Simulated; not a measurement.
# PbS (model cell, started as NiAs type): phonons and vibrational spectra, part 2 of 2

Wanted: phonon frequencies of PbS (model cell, started as NiAs type) and what follows from them.

DFT PBEsol, scalar-relativistic, plane waves, PAW.

So far. Step 3 (Tight relaxation): The forces vanish by symmetry and the pressure is -0.003 GPa, within the tolerances set. The cell now holds 26.05 Å³/atom. The relaxed cell has a = 4.068, c = 7.269 Å (conventional setting).

The structure was built from a prototype and need not be the compound's stable phase.

## Step 4: Linear response at the zone centre

The zone centre comes first: it holds the modes that light can see, as far as symmetry allows. No field response is asked, since the mesh shows no gap.

The input, input.yaml:

```yaml
crystal:
  lattice:
    - [4.0683400408, 0.0, 0.0]
    - [-2.0341700204, 3.5232858266, 0.0]
    - [0.0, 0.0, 7.2689196984]
  atoms:
    - { symbol: Pb, position: [0.0, 0.0, 0.0] }
    - { symbol: Pb, position: [0.0, 0.0, 0.5] }
    - { symbol: S, position: [0.3333333333, 0.6666666667, 0.25] }
    - { symbol: S, position: [0.6666666667, 0.3333333333, 0.75] }
kpoints:
  mp_grid: { grid: [12, 12, 6] }
hamiltonian:
  xc: pbesol
scf:
  occupations: { method: methfessel_paxton, width: 0.15 }
output:
  eigenvalues: true
phonons:
  method: dfpt
```

Launch:

```console
$ dft run input.yaml --threads 4 --pin off --max-ram 7168MiB --backend cpu --events-out ev --progress --plain --runs-dir out
```

Numbers of over 12 decimals in the logs are rounded to 6 here.

What it wrote:

```text
[...]
Crystal: 4 atoms, lattice volume = 104.192 Å³
Basis set: ecut = 420 eV, 2005 PW (Γ), exchange–correlation on 60×60×100 points (8 copies of the dense FFT grid, shifted against one another)
Bands: 24, of which v1, the nominal top of the filled ones, is band 20 counted from 1 (19 counted from 0)
Symmetry: 24 space group operations
k-points: 242 of 864 (irreducible under 2 space group operations, time reversal used)
[...]
SCF iter   1: F=—  HF=-25281.605852 eV  |F-HF|=—  |Δ(HF+E_count)|=         —  Δρ=4.26e-3  dr2=3.54e-2  ethr=1.77e-3  ⟨swp⟩=6.2  Hψ=27047  notcnv=0
[...]
SCF iter  10: F=-25281.593942 eV  HF=-25281.593942 eV  |F-HF|=3.64e-12  |Δ(HF+E_count)|=    0.00e0  S|Δr|=    0.00e0  Δρ=1.73e-8  dr2=3.91e-13  ethr=1.00e-12  ⟨swp⟩=5.6  Hψ=25006  notcnv=0
SCF 1 converged in 10 iterations: F = -25281.593942 eV  dr2 = 3.91e-13
[...]
DFPT response loops at Γ: preconditioner auto → Kerker (q_TF=auto, 2.326 Å⁻¹) (partly filled bands, converged f_vac=0.000); β = 1.00, the filter's whole step (`scf.mixing.beta` (0.50) is not read by the response loops under this deck's `scf.mixing.preconditioner`; to damp them name `kerker` or `kerker_dos`, under which they read `scf.mixing.beta`, and type it under 1.00, their step now; both keys bind the ground state too); Broyden in place of MSR1
SCF converged after 10 iterations
[...]
Free energy (F): -25281.593942 eV
[...]
Internal energy: -25281.594037 eV  (E = F + TS)
E sigma→0 (E₀):  -25281.593965 eV
Entropy (-TS):   0.000095 eV (0.024 meV/atom)
Fermi energy:    8.570367 eV
Step filling:    the computed levels leave a gap of 0.0000 eV = 0.0 smearing widths at the electron count; against every level under it full and every level over it empty, smearing changes F+E_penalty+E_count by +4.68e-3 meV and its σ→0 estimate by -0.019 meV
[...]
--- Band table (eV; the first three rows and the last of 242) ---
  k-point 0: bands = [... 16 lower, 6.3468, 6.8080, 6.8080, 8.5991, 8.8640, 11.6750, 11.6750, 12.1515]
  k-point 1: bands = [... 16 lower, 6.3785, 6.7784, 6.7784, 8.0838, 9.4321, 11.6738, 11.6738, 12.0681]
  k-point 2: bands = [... 16 lower, 6.4648, 6.6962, 6.6962, 7.4860, 10.1898, 11.6890, 11.6890, 11.8985]
  k-point 241: bands = [... 16 lower, 5.5206, 5.5206, 6.9061, 6.9061, 9.4688, 9.4688, 11.8851, 11.8851]
--- Phonons (Γ-DFPT): 4 representative perturbations + reference, on 242 of 864 k-points (Σ response iterations 12) ---
  k mesh reduced under 2 symmetry operations, with k and −k counted as one. Each operation leaves every solved perturbation unchanged. A smaller set is not used because it would not reduce the number of displacements times k-points to solve
  ASR residual: 1.541e-5 → 0.000e0 eV/Å²; symmetrization residual: 6.310e-6 eV/Å²
  ASR residual per site (eV/Å²): 1.54e-5 1.54e-5 2.22e-6 2.22e-6
  Γ frequencies (cm⁻¹): -34.24 0.00 0.00 0.00 34.15 34.15 106.54 106.54 118.28 179.54 179.54 238.21
  non-analytic LO–TO correction: not included (Born effective charges unavailable; polar crystals: no LO–TO splitting at Γ)
```

Elapsed: 41 s, on 4 threads of Intel Xeon 6975P-C (Granite Rapids), shared host; peak memory 2.3 GiB; 2.5 min of CPU time.

Reading the cycles: dr2 is the Hartree energy of the density residual (eV), the measure of convergence; HF is the Harris–Foulkes estimate of the energy, which meets the free energy F at convergence.

Numbers from this step:

* sum-rule residual before enforcement: 1.54e-5 eV/Å²
* point group: 6/mmm
* highest optical mode at the zone centre (no LO-TO term): 238.2 cm⁻¹
* lowest optical zone-centre mode: -34.24 cm⁻¹

Patterns of degenerate modes are one choice out of their space. Modes at Γ, with each element's share of the kinetic energy (negative means imaginary):

```
mode  frequency (cm⁻¹)  symmetry  Pb %  S %
   1             -34.2       A2u    13   87
   2               0.0  acoustic    87   13
   3               0.0  acoustic    87   13
   4               0.0  acoustic    87   13
   5              34.1       E2u   100    0
   6              34.1       E2u   100    0
   7             106.5       E1u    13   87
   8             106.5       E1u    13   87
   9             118.3       B2u   100    0
  10             179.5       E2g     0  100
  11             179.5       E2g     0  100
  12             238.2       B1g     0  100
```

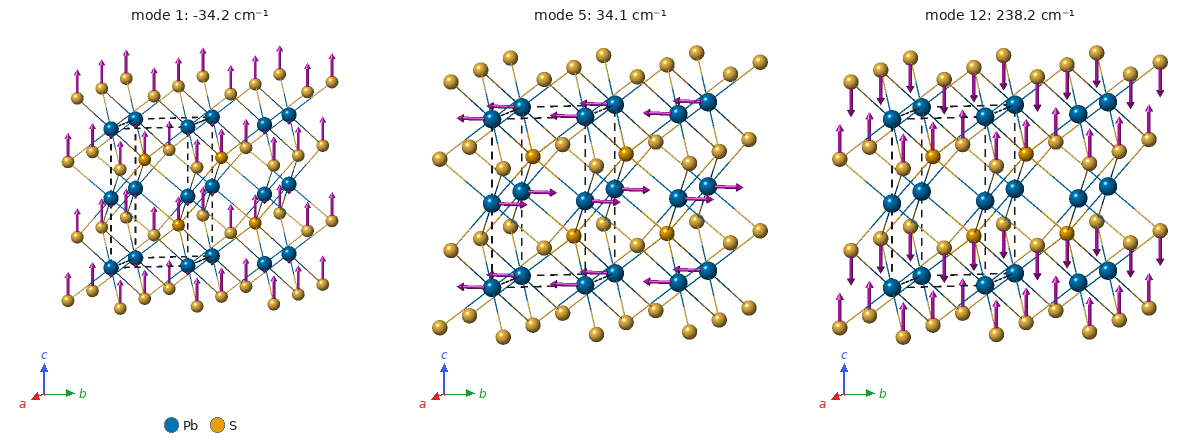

Displacement patterns of modes 1, 5 and 12 at Γ; arrows are exaggerated. 1×2×1 cells are drawn. Some periodic images of atoms are drawn too.

Before it was imposed, the acoustic sum rule was missed by 1.5e-5 eV/Å². Small misses are needed for a sound result but don't prove that mesh and cutoff are converged. The lowest optical mode is imaginary, 34.2i cm⁻¹, so the energy falls along it.

## Step 5: Phonons on a q mesh

The mesh has a single point along some directions, so zone-edge points there are not solved. Linear response on a 2×2×1 q mesh gives force constants as far as a supercell of that size would.

Edit input.yaml of step 4 so:

```diff
@@ -20 +20,9 @@
   method: dfpt
+  qmesh: [2, 2, 1]
+  temperatures: { t_max: 1000, t_step: 50 }
+  qpath:
+    path:
+      - [[0.0, 0.0, 0.0], [0.5, 0.0, 0.0], [0.33333333, 0.33333333, 0.0], [0.0, 0.0, 0.0], [0.0, 0.0, 0.5], [0.5, 0.0, 0.5], [0.33333333, 0.33333333, 0.5], [0.0, 0.0, 0.5]]
+      - [[0.5, 0.0, 0.5], [0.5, 0.0, 0.0]]
+      - [[0.33333333, 0.33333333, 0.5], [0.33333333, 0.33333333, 0.0]]
+    npoints: 10
```

What it wrote:

```text
[...]
Crystal: 4 atoms, lattice volume = 104.192 Å³
Basis set: ecut = 420 eV, 2005 PW (Γ), exchange–correlation on 60×60×100 points (8 copies of the dense FFT grid, shifted against one another)
Bands: 24, of which v1, the nominal top of the filled ones, is band 20 counted from 1 (19 counted from 0)
Symmetry: 24 space group operations
k-points: 76 of 864
[...]
SCF iter   1: F=—  HF=-25281.605932 eV  |F-HF|=—  |Δ(HF+E_count)|=         —  Δρ=4.26e-3  dr2=3.54e-2  ethr=1.77e-3  ⟨swp⟩=6.2  Hψ=8489  notcnv=0
[...]
SCF iter  10: F=-25281.593942 eV  HF=-25281.593942 eV  |F-HF|=1.09e-11  |Δ(HF+E_count)|=  1.09e-11  S|Δr|=    0.00e0  Δρ=1.55e-8  dr2=3.05e-13  ethr=1.00e-12  ⟨swp⟩=5.5  Hψ=7858  notcnv=0
SCF 1 converged in 10 iterations: F = -25281.593942 eV  dr2 = 3.05e-13
[...]
phonons: the bands overlap, so this run is a metal and interpolates without the dipole-dipole term. If the crystal is really an insulator or semiconductor, its LO-TO splitting is missing
NSCF: frozen V_eff on 76 k-points
[...]
DFPT response loops at q = (0, 0, 0) (fractional): preconditioner auto → Kerker (q_TF=auto, 2.326 Å⁻¹) (partly filled bands, converged f_vac=0.000); β = 1.00, the filter's whole step (`scf.mixing.beta` (0.50) is not read by the response loops under this deck's `scf.mixing.preconditioner`; to damp them name `kerker` or `kerker_dos`, under which they read `scf.mixing.beta`, and type it under 1.00, their step now; both keys bind the ground state too); Broyden in place of MSR1
[...]
SCF converged after 10 iterations
[...]
Free energy (F): -25281.593942 eV
[...]
Internal energy: -25281.594037 eV  (E = F + TS)
E sigma→0 (E₀):  -25281.593965 eV
Entropy (-TS):   0.000095 eV (0.024 meV/atom)
Fermi energy:    8.570367 eV
[...]
--- Band table (eV; the first three rows and the last of 76) ---
  k-point 0: bands = [... 16 lower, 6.3468, 6.8080, 6.8080, 8.5991, 8.8640, 11.6750, 11.6750, 12.1515]
  k-point 1: bands = [... 16 lower, 6.3785, 6.7784, 6.7784, 8.0838, 9.4321, 11.6738, 11.6738, 12.0681]
  k-point 2: bands = [... 16 lower, 6.4648, 6.6962, 6.6962, 7.4860, 10.1898, 11.6890, 11.6890, 11.8985]
  k-point 75: bands = [... 16 lower, 6.2281, 6.2281, 6.3125, 6.3125, 8.8994, 8.8994, 12.1813, 12.1813]
--- Phonons (Γ-DFPT): 4 representative perturbations + reference (Σ response iterations 12) ---
  ASR residual: 1.275e-5 → 0.000e0 eV/Å²; symmetrization residual: 2.890e-6 eV/Å²
  ASR residual per site (eV/Å²): 1.28e-5 1.28e-5 2.05e-6 2.05e-6
[...]
--- Phonons (arbitrary-q DFPT): 2 irreducible q on the 2×2×1 mesh ---
  q = [0.0000, 0.0000, 0.0000] (star 1, of the zone-centre solve; hermiticity 1.07e-6, symmetrization 3.95e-12): -34.23 -0.00 -0.00 0.00 34.15 34.15 106.54 106.54 118.28 179.54 179.54 238.21
  q = [0.0000, -0.5000, 0.0000] (star 3, 6 solved perturbations in 1242 linear systems a pass and spin channel, the states on 242 of 864 k-point pairs; hermiticity 1.22e-6, symmetrization 3.05e-13): -64.79 22.21 35.98 47.69 59.87 70.72 86.53 94.02 111.19 181.48 205.10 216.53
  sum rule: each row above includes the acoustic sum rule's correction from the zone centre's row sums; it moved no ω² by more than (0.13 cm⁻¹)²
  mesh force constants: q→R imaginary residual 2.52e-17; ASR residual 1.275e-5 → 0.000e0 eV/Å²; symmetrization residual 3.997e-15 eV/Å²
  interpolated dispersion: 93 rows × 12 modes
  density of states and harmonic sums: on the 18×18×9 q-mesh, interpolated from the force constants of a 2×2×1 supercell (no non-analytic term)
  largest difference from the sums on the solved wave vectors: F 2.87e-1 eV, S 4.35e-4 and C_V 1.48e-4 eV/K
  zero-point energy: 0.076164 eV/cell   skipped modes (ω ≤ 0): 16, of them read as no rigid motion or as one in doubt: 13 (3.841e-2 modes/cell left out, lowest -64.79 cm⁻¹)   left out of the sums: 3.29e-3 of the cell's modes: C_V's classical limit lies that fraction below 3 k_B per atom; for a crystal, a wire or a layer, F and S can be off by more, and a phonons.interpolated_qmesh denser along its periods is the remedy for the sampling
```

Run time: 71 s. Hardware: 4 threads; peak memory 1.7 GiB.

This step gave:

```yaml
sum_rule_residual_before_enforcement: 1.28e-5 eV/Å²
lowest_optical_zone_centre_mode: -34.23 cm⁻¹
lowest_mode_on_the_q_mesh_acoustic_modes_at_gamma_apart: -64.79 cm⁻¹
highest_frequency_at_a_solved_wavevector_no_lo_to_term_at_gamma: 238.2 cm⁻¹
```

Frequencies (cm⁻¹) solved at each irreducible wavevector; negative means imaginary. Frequencies by wavevector, by row:

| q in reciprocal lattice units | star | mode 1 | mode 2 | mode 3 | mode 4 | mode 10 | mode 11 | mode 12 |
| --- | --- | --- | --- | --- | --- | --- | --- | --- |
| 0 0 0 | 1 | -34.2 | 0 | 0 | 0 | 179.5 | 179.5 | 238.2 |
| 0 -0.5 0 | 3 | -64.8 | 22.2 | 36 | 47.7 | 181.5 | 205.1 | 216.5 |

Symmetry leaves 2 wavevectors to solve. The lowest mode among them, the acoustic zeros apart, lies at q = (0, -0.5, 0) and is imaginary, 64.8i cm⁻¹, so the energy falls along it.

## Step 6: Another isotope, element Pb, natural mass 207.2 amu

An isotope changes the mass and not the force constants, so no new electronic calculation is needed; the shifts show which modes move this element.

The same force constants with the mass of Pb changed from 207.200 to 203.973 u (phonopy, no LO-TO term). Both lists are sorted by frequency; levels can cross, so a row need not hold one and the same mode. Modes under 3 cm⁻¹ are left out. Isotope shifts, by row:

| q | rank | natural mass (cm⁻¹) | changed mass (cm⁻¹) |
| --- | --- | --- | --- |
| 0 0 0 | 1 | -34.23 | -34.27 |
| 0 0 0 | 5 | 34.15 | 34.42 |
| 0 0 0 | 6 | 34.15 | 34.42 |
| 0 0 0 | 7 | 106.5 | 106.7 |
| 0 0 0 | 8 | 106.5 | 106.7 |
| 0 0 0 | 9 | 118.3 | 119.2 |
| 0 0 0 | 10 | 179.5 | 179.5 |
| 0 0 0 | 11 | 179.5 | 179.5 |
| 0 0 0 | 12 | 238.2 | 238.2 |
| 0 -0.5 0 | 1 | -64.79 | -64.8 |
| 0 -0.5 0 | 2 | 22.21 | 22.38 |
| 0 -0.5 0 | 3 | 35.98 | 36.25 |
| 0 -0.5 0 | 4 | 47.69 | 48.07 |
| 0 -0.5 0 | 5 | 59.87 | 60.34 |
| 0 -0.5 0 | 6 | 70.72 | 71.28 |
| 0 -0.5 0 | 7 | 86.53 | 86.83 |
| 0 -0.5 0 | 8 | 94.02 | 94.07 |
| 0 -0.5 0 | 9 | 111.2 | 111.7 |
| 0 -0.5 0 | 10 | 181.5 | 181.5 |
| 0 -0.5 0 | 11 | 205.1 | 205.1 |
| 0 -0.5 0 | 12 | 216.5 | 216.5 |

A mode of this element alone would shift by +0.79 %. The highest zone-centre frequency without the field goes from 238.2 to 238.2 cm⁻¹ (+0.0 %).

## Step 7: Another isotope, element S, natural mass 32.06 amu

The same for S, from 32.06 to 33.97 u.

The same force constants with the mass of S changed from 32.060 to 33.968 u (phonopy, no LO-TO term). Both lists are sorted by frequency; levels can cross, so a row need not hold one and the same mode. Modes under 3 cm⁻¹ are left out. Isotope shifts, by row:

| q | rank | natural mass (cm⁻¹) | changed mass (cm⁻¹) |
| --- | --- | --- | --- |
| 0 0 0 | 1 | -34.23 | -33.39 |
| 0 0 0 | 5 | 34.15 | 34.15 |
| 0 0 0 | 6 | 34.15 | 34.15 |
| 0 0 0 | 7 | 106.5 | 103.9 |
| 0 0 0 | 8 | 106.5 | 103.9 |
| 0 0 0 | 9 | 118.3 | 118.3 |
| 0 0 0 | 10 | 179.5 | 174.4 |
| 0 0 0 | 11 | 179.5 | 174.4 |
| 0 0 0 | 12 | 238.2 | 231.4 |
| 0 -0.5 0 | 1 | -64.79 | -62.97 |
| 0 -0.5 0 | 2 | 22.21 | 22.21 |
| 0 -0.5 0 | 3 | 35.98 | 35.91 |
| 0 -0.5 0 | 4 | 47.69 | 47.69 |
| 0 -0.5 0 | 5 | 59.87 | 59.85 |
| 0 -0.5 0 | 6 | 70.72 | 70.71 |
| 0 -0.5 0 | 7 | 86.53 | 85.08 |
| 0 -0.5 0 | 8 | 94.02 | 91.53 |
| 0 -0.5 0 | 9 | 111.2 | 109.9 |
| 0 -0.5 0 | 10 | 181.5 | 176.3 |
| 0 -0.5 0 | 11 | 205.1 | 199.3 |
| 0 -0.5 0 | 12 | 216.5 | 210.4 |

A mode of this element alone would shift by -2.85 %. The highest zone-centre frequency without the field goes from 238.2 to 231.4 cm⁻¹ (-2.9 %).

## Step 8: Summary of results

| Item | Value |
| --- | --- |
| space group after relaxation (within 0.01 Å) | P6_3/mmc |
| volume per atom | 26.0 Å³ |
| electronic character | no gap on this mesh |
| highest optical mode at the zone centre (no LO-TO term) | 238 cm⁻¹ |
| lowest optical zone-centre mode | -34.2 cm⁻¹ |
| lowest mode on the q mesh (acoustic modes at Γ apart) | -64.8 cm⁻¹ |
| imaginary modes on the 2×2×1 q mesh | yes |

In words: Modes are clearly imaginary (beyond 10i cm⁻¹) at 2 of the 2 irreducible wavevectors, most at q = (0, -0.5, 0) (64.8i cm⁻¹), so this structure is not a minimum of the energy. The optical modes at Γ span -34 to 238 cm⁻¹ (negative means imaginary). The highest mode in this list at Γ, 238.2 cm⁻¹, is mostly motion of S (100 % of the kinetic energy). The q mesh is too sparse to interpolate, so only the solved wavevectors are given. With no gap, or one that is small against the smearing, the frequencies hang on the k mesh and the smearing, most of all near Kohn anomalies. A semilocal functional can close a gap that the real compound would have, so the metallic treatment may be an artefact of the level. Spin-orbit coupling is left out, which can matter for the heavy elements here. The starting cell was built on a prototype and not taken from a measurement, so the phase need not exist. These are harmonic frequencies at zero temperature: anharmonic shifts, linewidths and thermal expansion are left out.

[Logs are printed without paths, hosts, clocks, repeated set-up lines and the standing remarks that a program may print on its own settings, such as how far it seeks lower states.]

[Hosts, paths, dates, database ids (printed as entryN), source tags and the programs' standing remarks are cut or masked in the printed files.]
